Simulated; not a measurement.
**Single-point calculation, with input and output: K$_{8}$Nb$_{9}$O$_{24}$ (part 1 of 2)**

System: K$_{8}$Nb$_{9}$O$_{24}$ (defect cell, 41 atoms in the cell).
Method: DFT, HSE06, PAW, plane waves (unnamed code).

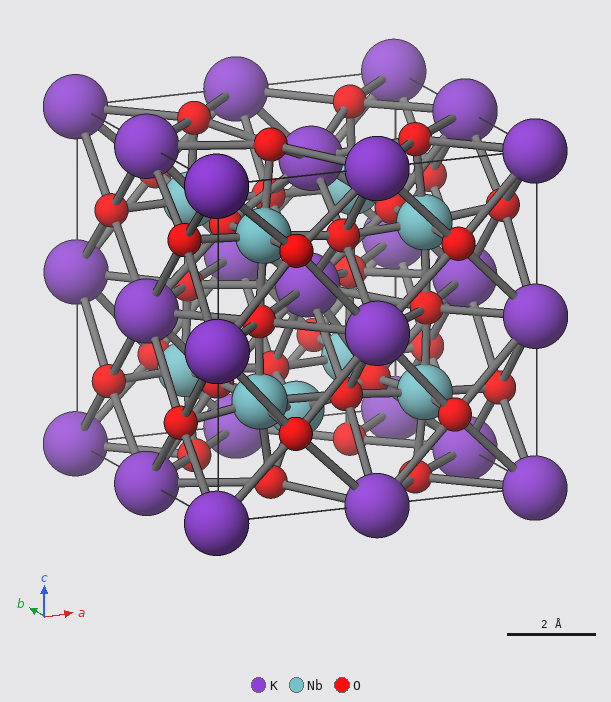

Figure 1. The structure (ball-and-stick view of the cell of the calculation, seen slightly off an axis).

Input:
```yaml
crystal:
  lattice:
    - [7.972960, 0.000000, 0.000000]
    - [0.000000, 7.972960, 0.000000]
    - [0.000000, 0.000000, 7.972960]
  atoms:
    - { symbol: K, position: [0.990274, 0.990558, 0.000508] }
    - { symbol: K, position: [0.994182, 0.994550, 0.508721] }
    - { symbol: K, position: [0.995372, 0.496942, 0.998953] }
    - { symbol: K, position: [0.995073, 0.498067, 0.510043] }
    - { symbol: K, position: [0.496706, 0.995693, 0.998860] }
    - { symbol: K, position: [0.497819, 0.995370, 0.509983] }
    - { symbol: K, position: [0.523863, 0.523984, 0.901564] }
    - { symbol: K, position: [0.504423, 0.504613, 0.533099] }
    - { symbol: Nb, position: [0.233126, 0.233480, 0.279716], spin: 0.125 }
    - { symbol: Nb, position: [0.253735, 0.253965, 0.764109] }
    - { symbol: Nb, position: [0.228848, 0.750273, 0.254639] }
    - { symbol: Nb, position: [0.248718, 0.757497, 0.752949] }
    - { symbol: Nb, position: [0.749872, 0.229144, 0.254387] }
    - { symbol: Nb, position: [0.757280, 0.248900, 0.752731] }
    - { symbol: Nb, position: [0.739928, 0.740229, 0.240350] }
    - { symbol: Nb, position: [0.756964, 0.757151, 0.737548] }
    - { symbol: Nb, position: [0.440347, 0.440795, 0.186546], spin: 0.125 }
    - { symbol: O, position: [0.295815, 0.296219, 0.019994], spin: 0.125 }
    - { symbol: O, position: [0.230693, 0.230920, 0.518252], spin: 0.125 }
    - { symbol: O, position: [0.247534, 0.728916, 0.001976] }
    - { symbol: O, position: [0.241059, 0.762572, 0.500806] }
    - { symbol: O, position: [0.728659, 0.247805, 0.001940] }
    - { symbol: O, position: [0.762155, 0.241380, 0.500777] }
    - { symbol: O, position: [0.742631, 0.742953, 0.995184] }
    - { symbol: O, position: [0.743064, 0.743400, 0.492620] }
    - { symbol: O, position: [0.987566, 0.238212, 0.240684], spin: 0.125 }
    - { symbol: O, position: [0.003236, 0.246961, 0.778869] }
    - { symbol: O, position: [0.982136, 0.735535, 0.247340] }
    - { symbol: O, position: [0.998889, 0.754377, 0.747971] }
    - { symbol: O, position: [0.496752, 0.216975, 0.277662], spin: 0.125 }
    - { symbol: O, position: [0.500711, 0.246352, 0.740641] }
    - { symbol: O, position: [0.481051, 0.702542, 0.242900] }
    - { symbol: O, position: [0.496808, 0.765134, 0.738212] }
    - { symbol: O, position: [0.237820, 0.987911, 0.240683], spin: 0.125 }
    - { symbol: O, position: [0.246677, 0.003502, 0.778903] }
    - { symbol: O, position: [0.216697, 0.497100, 0.277950], spin: 0.125 }
    - { symbol: O, position: [0.246125, 0.501027, 0.740585] }
    - { symbol: O, position: [0.735201, 0.982444, 0.247347] }
    - { symbol: O, position: [0.754117, 0.999164, 0.747907] }
    - { symbol: O, position: [0.702046, 0.481441, 0.242889] }
    - { symbol: O, position: [0.764926, 0.497110, 0.738199] }
  symmetry: { detect: false }
kpoints:
  mp_grid: { grid: [1, 1, 1], shift: [0.25, 0.25, 0.25] }
hamiltonian:
  xc: hse06
magnetization:
  spin_polarized: true
scf:
  occupations: { method: fermi_dirac, width: 0.01 }
output:
  forces: true
  eigenvalues: true
  populations: true
  eigenstates: { kpoints: [[0.25, 0.25, 0.25]], e_range: [-6.0, 6.0], localisation: true }
```

Run as:
```bash
dft run in.yaml --threads 8 --pin off --max-ram 13300MiB --runs-dir r --events-out ev --progress --plain
```

What the program printed:
```
Pseudopotentials: kind: paw
Functional definition: HSE06
  parameter a = 0.25
  parameter omega = 0.11/bohr
  exchange = pbe_x - a*pbe_x_sr(omega) + a*exact_x_sr(omega)
  correlation = pbe_c
Crystal: 41 atoms, lattice volume = 506.826 Å³
Basis set: ecut = 420 eV, 9843 PW (Γ), exchange–correlation on 108×108×108 points (8 copies of the dense FFT grid, shifted against one another)
Bands: 208, of which v1, the nominal top of the filled ones, is band 167 counted from 1 (166 counted from 0)
Symmetry: 1 space group operations
k-points: 1
Non-local potential: K, projectors of the file, l = 0: 3, l = 1: 2, l = 2: 2
Non-local potential: Nb, projectors of the file, l = 0: 3, l = 1: 2, l = 2: 2, l = 3: 1
Non-local potential: O, projectors of the file, l = 0: 2, l = 1: 2, l = 2: 1
PAW form: soft (Blöchl's): semilocal exchange-correlation on the pseudo side does not see the compensation charge
PAW frozen core: K, regenerated for the run's functional, and the local potential with it (the file was generated under x = pbe(κ = 0.804, μ = 0.2195149727645171), c = pbe(β = 0.06672455060314922))
PAW frozen core: Nb, regenerated for the run's functional, and the local potential with it (the file was generated under x = pbe(κ = 0.804, μ = 0.2195149727645171), c = pbe(β = 0.06672455060314922))
PAW frozen core: O, regenerated for the run's functional, and the local potential with it (the file was generated under x = pbe(κ = 0.804, μ = 0.2195149727645171), c = pbe(β = 0.06672455060314922))
PAW one-centre angular grid: K, 110 points (default); XC on 64 Gauss nodes
PAW one-centre angular grid: Nb, 590 points (default); XC on 64 Gauss nodes
PAW one-centre angular grid: O, 110 points (default); XC on 96 Gauss nodes
Initial density: superposition of atomic densities (chi_scale 0.1, normalization cell, long waves kept (reshape's long-wave potential 0.10 eV rms))
Starting moments: Σ|m| = 1 μB on 8 of 41 sites
Initial wavefunctions: pseudopotential atomic-orbital guess
Functional: x = pbe(κ = 0.804, μ = 0.2195149727645171), c = pbe(β = 0.06672455060314922), warm-up for x = pbe(κ = 0.804, μ = 0.2195149727645171) + 0.25 (exact − pbe) at short range (hse, ω = 0.20786987370883472 Å⁻¹), c = pbe(β = 0.06672455060314922); HSE06 as pw.x's `hse` composes it (authors' and Libxc's form: `xc: wpbeh`)
iter 1 solved again at ethr=2.02e-2 eV; its pass at ethr=1.00e-1 eV (dr2=6.72e1 eV) is discarded
SCF iter   1: F=—  HF=-66939.857994 eV  |F-HF|=—  |Δ(HF+E_count)|=         —  Δρ=4.31e-2 (↑4.31e-2 ↓4.17e-2)  dr2=6.75e1  dr2_m=1.86e-1  M=0.951 μB ∫|m|=1.008 μB  β_m=0.30  ethr=2.02e-2  ⟨swp⟩=3.5  Hψ=2061  notcnv=0
preconditioner: auto → none  [insulator: Δε(μ)=0.074 eV  Ē_g=13.474 eV  σ=0.010 eV  W_gap=0.95  n_scr=146 (ndim 8)  ℏωp=25.8 eV  f_vac=0.000  D(μ)=4.82/eV (n_scr^D=18)]
SCF iter   2: F=—  HF=-66936.263957 eV  |F-HF|=—  |Δ(HF+E_count)|=    3.59e0  Δρ=3.35e-2 (↑3.35e-2 ↓3.00e-2)  dr2=7.19e1  dr2_m=6.50e-2  M=0.078 μB ∫|m|=0.281 μB  β_m=0.30  ethr=2.02e-2  ⟨swp⟩=8.0  Hψ=1085  notcnv=0
preconditioner: auto → Kerker (q_TF=auto, 2.544 Å⁻¹)  [metal: Δε(μ)=0.002 eV  Ē_g=12.665 eV  σ=0.010 eV  W_gap=0.06  n_scr=146 (ndim 8)  ℏωp=25.8 eV  f_vac=0.000  D(μ)=51.85/eV (n_scr^D=690)]
spin=Collinear: Kerker preconditioning applied to the charge; magnetization (m = ρ↑ − ρ↓) channel mixes plain (no charge-response kernel on spin).
SCF iter   3: F=—  HF=-66929.676089 eV  |F-HF|=—  |Δ(HF+E_count)|=    6.59e0  Δρ=2.20e-2 (↑2.20e-2 ↓2.06e-2)  dr2=1.88e1  dr2_m=3.54e-2  M=0.272 μB ∫|m|=0.321 μB  β_m=0.30  ethr=2.02e-2  ⟨swp⟩=5.0  Hψ=919  notcnv=0
SCF iter   4: F=—  HF=-66928.126537 eV  |F-HF|=—  |Δ(HF+E_count)|=    1.55e0  Δρ=1.48e-2 (↑1.48e-2 ↓1.45e-2)  dr2=5.63e0  dr2_m=2.02e-2  M=0.107 μB ∫|m|=0.190 μB  β_m=0.30  ethr=5.65e-3  ⟨swp⟩=6.5  Hψ=928  notcnv=0
SCF iter   5: F=—  HF=-66926.960065 eV  |F-HF|=—  |Δ(HF+E_count)|=    1.17e0  Δρ=7.46e-3 (↑7.46e-3 ↓7.13e-3)  dr2=1.37e0  dr2_m=1.12e-2  M=0.166 μB ∫|m|=0.228 μB  β_m=0.30  ethr=1.69e-3  ⟨swp⟩=8.0  Hψ=1059  notcnv=0
SCF iter   6: F=—  HF=-66926.794261 eV  |F-HF|=—  |Δ(HF+E_count)|=   1.66e-1  Δρ=4.70e-3 (↑4.17e-3 ↓4.70e-3)  dr2=6.12e-1  dr2_m=7.99e-3  M=0.295 μB ∫|m|=0.343 μB  β_m=0.30  ethr=4.10e-4  ⟨swp⟩=5.0  Hψ=922  notcnv=0
SCF iter   7: F=—  HF=-66926.712150 eV  |F-HF|=—  |Δ(HF+E_count)|=   8.21e-2  Δρ=3.29e-3 (↑3.27e-3 ↓3.29e-3)  dr2=2.93e-1  dr2_m=1.09e-2  M=0.538 μB ∫|m|=0.572 μB  β_m=0.30  ethr=1.84e-4  ⟨swp⟩=7.5  Hψ=958  notcnv=0
SCF iter   8: F=—  HF=-66926.685417 eV  |F-HF|=—  |Δ(HF+E_count)|=   2.67e-2  Δρ=2.46e-3 (↑2.36e-3 ↓2.46e-3)  dr2=7.64e-2  dr2_m=1.85e-2  M=0.827 μB ∫|m|=0.861 μB  β_m=0.30  ethr=8.79e-5  ⟨swp⟩=8.0  Hψ=928  notcnv=0
Mixer restart at iter 8: flushing history
spin-set hold released at iteration 8 (site moments contracting): the magnetisation degrees of freedom join the quasi-Newton model from the next iteration; the mixer history was flushed
SCF iter   9: F=—  HF=-66926.694472 eV  |F-HF|=—  |Δ(HF+E_count)|=   9.05e-3  Δρ=2.21e-3 (↑2.21e-3 ↓2.16e-3)  dr2=4.06e-2  dr2_m=1.82e-2  M=0.976 μB ∫|m|=1.020 μB  β_m=0.65  ethr=2.30e-5  ⟨swp⟩=5.0  Hψ=849  notcnv=0  defer=2
SCF iter  10: F=—  HF=-66926.720260 eV  |F-HF|=—  |Δ(HF+E_count)|=   2.58e-2  Δρ=9.00e-4 (↑7.53e-4 ↓9.00e-4)  dr2=1.88e-2  dr2_m=1.84e-3  M=1.000 μB ∫|m|=1.187 μB  β_m=0.71  ethr=1.22e-5  ⟨swp⟩=7.5  Hψ=1038  notcnv=0
SCF iter  11: F=—  HF=-66926.721519 eV  |F-HF|=—  |Δ(HF+E_count)|=   1.26e-3  Δρ=5.68e-4 (↑5.68e-4 ↓4.41e-4)  dr2=1.00e-2  dr2_m=8.05e-4  M=1.000 μB ∫|m|=1.316 μB  β_m=0.81  ethr=5.65e-6  ⟨swp⟩=6.0  Hψ=954  notcnv=0
SCF iter  12: F=—  HF=-66926.721702 eV  |F-HF|=—  |Δ(HF+E_count)|=   1.83e-4  Δρ=3.75e-4 (↑2.39e-4 ↓3.75e-4)  dr2=3.28e-3  dr2_m=3.04e-4  M=1.000 μB ∫|m|=1.345 μB  β_m=0.91  ethr=3.01e-6  ⟨swp⟩=6.0  Hψ=836  notcnv=0
SCF iter  13: F=—  HF=-66926.722150 eV  |F-HF|=—  |Δ(HF+E_count)|=   4.47e-4  Δρ=2.24e-4 (↑2.22e-4 ↓2.24e-4)  dr2=1.08e-3  dr2_m=1.76e-4  M=1.000 μB ∫|m|=1.422 μB  β_m=0.95  ethr=9.86e-7  ⟨swp⟩=5.5  Hψ=947  notcnv=0  defer=6
SCF iter  14: F=—  HF=-66926.722733 eV  |F-HF|=—  |Δ(HF+E_count)|=   5.83e-4  Δρ=1.94e-4 (↑1.84e-4 ↓1.94e-4)  dr2=2.75e-4  dr2_m=1.05e-4  M=1.000 μB ∫|m|=1.491 μB  β_m=0.98  ethr=3.25e-7  ⟨swp⟩=6.0  Hψ=1046  notcnv=0  defer=3
SCF iter  15: F=—  HF=-66926.723106 eV  |F-HF|=—  |Δ(HF+E_count)|=   3.74e-4  Δρ=1.43e-4 (↑1.13e-4 ↓1.43e-4)  dr2=1.52e-4  dr2_m=5.01e-5  M=1.000 μB ∫|m|=1.540 μB  β_m=0.99  ethr=8.27e-8  ⟨swp⟩=4.0  Hψ=1021  notcnv=0
SCF iter  16: F=—  HF=-66926.723276 eV  |F-HF|=—  |Δ(HF+E_count)|=   1.70e-4  Δρ=1.08e-4 (↑7.70e-5 ↓1.08e-4)  dr2=1.05e-4  dr2_m=2.76e-5  M=1.000 μB ∫|m|=1.577 μB  β_m=0.99  ethr=4.57e-8  ⟨swp⟩=5.0  Hψ=981  notcnv=0
SCF iter  17: F=—  HF=-66926.723420 eV  |F-HF|=—  |Δ(HF+E_count)|=   1.44e-4  Δρ=5.20e-5 (↑5.15e-5 ↓5.20e-5)  dr2=3.92e-5  dr2_m=6.54e-6  M=1.000 μB ∫|m|=1.633 μB  β_m=1.00  ethr=3.16e-8  ⟨swp⟩=5.0  Hψ=1006  notcnv=0
SCF iter  18: F=—  HF=-66926.723442 eV  |F-HF|=—  |Δ(HF+E_count)|=   2.22e-5  Δρ=2.97e-5 (↑2.97e-5 ↓2.94e-5)  dr2=1.74e-5  dr2_m=1.06e-6  M=1.000 μB ∫|m|=1.654 μB  β_m=0.97  ethr=1.18e-8  ⟨swp⟩=4.5  Hψ=987  notcnv=0
SCF iter  19: F=—  HF=-66926.723444 eV  |F-HF|=—  |Δ(HF+E_count)|=   1.91e-6  Δρ=1.82e-5 (↑1.82e-5 ↓1.10e-5)  dr2=6.60e-6  dr2_m=3.90e-7  M=1.000 μB ∫|m|=1.660 μB  β_m=0.94  ethr=5.21e-9  ⟨swp⟩=4.0  Hψ=908  notcnv=0
Initial density: handed on by an earlier stage of this run
Starting moments: Σ|m| = 1 μB on 8 of 41 sites; this step starts from the density that it was given
Initial wavefunctions: those handed on with the density
Functional: x = pbe(κ = 0.804, μ = 0.2195149727645171) + 0.25 (exact − pbe) at short range (hse, ω = 0.20786987370883472 Å⁻¹), c = pbe(β = 0.06672455060314922); HSE06 as pw.x's `hse` composes it (authors' and Libxc's form: `xc: wpbeh`)
Exchange kernel: α = 0.2500, screened, ω = 0.2079 Å⁻¹, Wigner–Seitz truncation, v(0) = 776.4164 eV·Å³, q-mesh 1×1×1, nearest image of the exchange supercell L = 7.97 Å, pair-density grid 40×40×40, without the augmentation charges, whose exchange is taken in its separable form (sized by the pseudopotential files, 54×54×54 at the most)
Frozen-core exchange: fock
preconditioner: auto → none  [insulator: Δε(μ)=0.572 eV  Ē_g=14.786 eV  σ=0.010 eV  W_gap=1.00  n_scr=146 (ndim 8)  ℏωp=25.8 eV  f_vac=0.014  D(μ)=0.00/eV (n_scr^D=0)]
Mixer restart at iter 22: flushing history
hybrid outer 1: dexx = +1.009e0 eV, tail = 4.64e-3 eV
preconditioner: auto → none  [insulator: Δε(μ)=0.676 eV  Ē_g=14.510 eV  σ=0.010 eV  W_gap=1.00  n_scr=146 (ndim 8)  ℏωp=25.8 eV  f_vac=0.016  D(μ)=0.00/eV (n_scr^D=0)]
Mixer restart at iter 7: flushing history
SCF iter  20: F=—  HF=-66947.889751 eV  |F-HF|=—  |Δ(HF+E_count)|=   5.52e-9  Δρ=8.14e-7 (↑8.14e-7 ↓4.70e-7)  dr2=1.86e-8  dr2_m=7.45e-10  M=1.000 μB ∫|m|=3.321 μB  β_m=0.59  ethr=5.08e-12 (applied; sched 1.72e-12)  ⟨swp⟩=4.5  Hψ=921  notcnv=0
SCF iter  21: F=—  HF=-66947.889751 eV  |F-HF|=—  |Δ(HF+E_count)|=   4.61e-9  Δρ=6.96e-7 (↑6.96e-7 ↓5.39e-7)  dr2=1.70e-8  dr2_m=5.25e-10  M=1.000 μB ∫|m|=3.321 μB  β_m=0.47  ethr=5.02e-12 (applied; sched 1.72e-12)  ⟨swp⟩=4.5  Hψ=910  notcnv=0
SCF iter  22: F=—  HF=-66947.889751 eV  |F-HF|=—  |Δ(HF+E_count)|=   2.55e-9  Δρ=3.67e-7 (↑3.67e-7 ↓2.09e-7)  dr2=1.73e-9  dr2_m=2.13e-10  M=1.000 μB ∫|m|=3.321 μB  β_m=0.46  ethr=4.61e-12 (applied; sched 1.72e-12)  ⟨swp⟩=4.5  Hψ=837  notcnv=0
SCF iter  23: F=—  HF=-66947.889751 eV  |F-HF|=—  |Δ(HF+E_count)|=   1.57e-9  Δρ=2.67e-7 (↑2.67e-7 ↓1.85e-7)  dr2=7.44e-10  dr2_m=1.71e-10  M=1.000 μB ∫|m|=3.321 μB  β_m=0.58  ethr=4.18e-12 (applied; sched 1.00e-12)  ⟨swp⟩=3.0  Hψ=758  notcnv=0
SCF iter  24: F=—  HF=-66947.889751 eV  |F-HF|=—  |Δ(HF+E_count)|=  8.44e-10  Δρ=1.93e-7 (↑1.93e-7 ↓1.23e-7)  dr2=5.04e-10  dr2_m=7.96e-11  M=1.000 μB ∫|m|=3.321 μB  β_m=0.65  ethr=4.13e-12 (applied; sched 1.00e-12)  ⟨swp⟩=2.0  Hψ=749  notcnv=0
SCF iter  25: F=—  HF=-66947.889751 eV  |F-HF|=—  |Δ(HF+E_count)|=  6.84e-10  Δρ=1.91e-7 (↑1.91e-7 ↓1.13e-7)  dr2=7.21e-10  dr2_m=5.63e-11  M=1.000 μB ∫|m|=3.321 μB  β_m=0.61  ethr=4.13e-12 (applied; sched 1.00e-12)  ⟨swp⟩=2.0  Hψ=749  notcnv=0
SCF iter  26: F=-66947.889751 eV  HF=-66947.889751 eV  |F-HF|=2.62e-10  |Δ(HF+E_count)|=  3.06e-10  Δρ=1.22e-7 (↑1.22e-7 ↓9.21e-8)  dr2=3.44e-10  dr2_m=1.65e-11  M=1.000 μB ∫|m|=3.321 μB  ethr=4.13e-12 (applied; sched 1.00e-12)  ⟨swp⟩=2.0  Hψ=749  notcnv=0
SCF 3 converged in 26 iterations: F = -66947.889751 eV  dr2 = 3.44e-10
  Residual-converged pass: ⟨swp⟩=3.0  Hψ=849  notcnv=0  max |occ|·‖R‖ = 2.6e-7 eV (tolerance 2.7e-7 eV)  dr2=3.70e-10  dr2_m=1.79e-11  dr2_onsite=1.19e-11  max |Δocc| = 1.1e-23
  greatest PAW one-centre occupation: 1.000 electrons in one spin orbital (limit 2), on the Nb atom at site 13 (counted from 0), in its partial waves of l = 0
hybrid outer 2: dexx = +1.044e-3 eV, tail = 1.01e-6 eV, Δε = 9.86e-3 eV (about 8.38e-4 eV left of the loop's levels), ΔF = 1.46e-2 eV/Å (tail 1.85e-3)
```

Cost: the HSE06 single point behind this (41 atoms in its input) took 2.2 min (wall time) on 8 threads of AMD EPYC 9R45. The host was shared, so the time is rough. The unnamed code was a development build.
